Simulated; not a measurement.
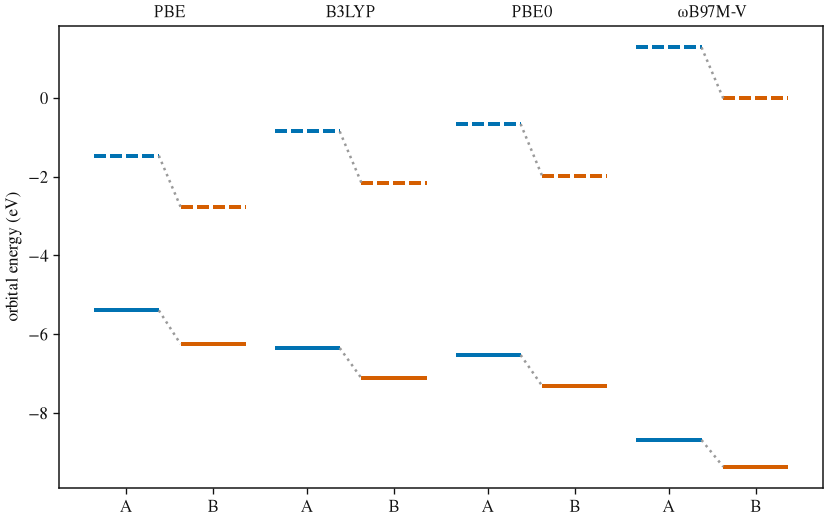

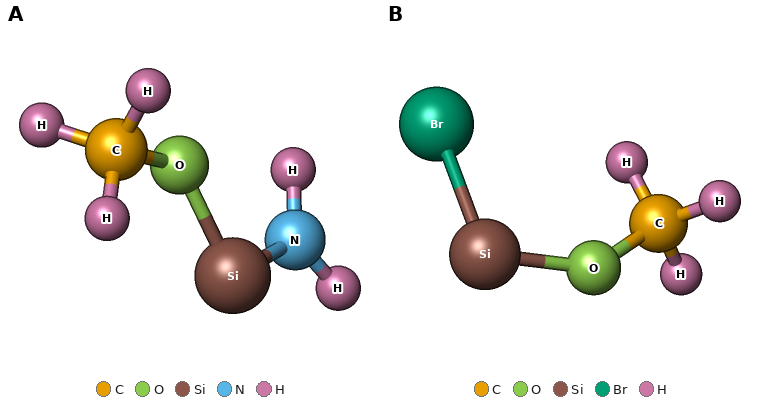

One change: A, CH₅NOSi (SMILES CO[Si]N), becomes B, CH₃BrOSi (SMILES CO[Si]Br). NH₂ on Si is replaced by Br. HOMO (solid) and LUMO (dashed) computed in def2-TZVPP at PBE0-D4/def2-TZVP geometries, both minima by their frequencies, gas phase. Empty levels above zero depend strongly on the basis.

Q: What does the change do to HOMO and LUMO?

A: PBE: the HOMO falls by 0.85 eV, the LUMO falls by 1.30 eV, and the separation goes from 3.93 to 3.49 eV. B3LYP: the HOMO falls by 0.77 eV, the LUMO falls by 1.31 eV, and the separation goes from 5.50 to 4.96 eV. PBE0: the HOMO falls by 0.79 eV, the LUMO falls by 1.33 eV, and the separation goes from 5.86 to 5.32 eV. ωB97M-V: the HOMO falls by 0.68 eV, the LUMO falls by 1.30 eV, and the separation goes from 9.97 to 9.35 eV.

Q: Do the functionals agree on the effect?

A: They agree on the direction for both levels; the HOMO shift lies between −0.85 and −0.68 eV and the LUMO shift between −1.33 and −1.30 eV, while the separations themselves differ by up to 6.0 eV between functionals.

Caveats: one conformer of each flexible molecule.
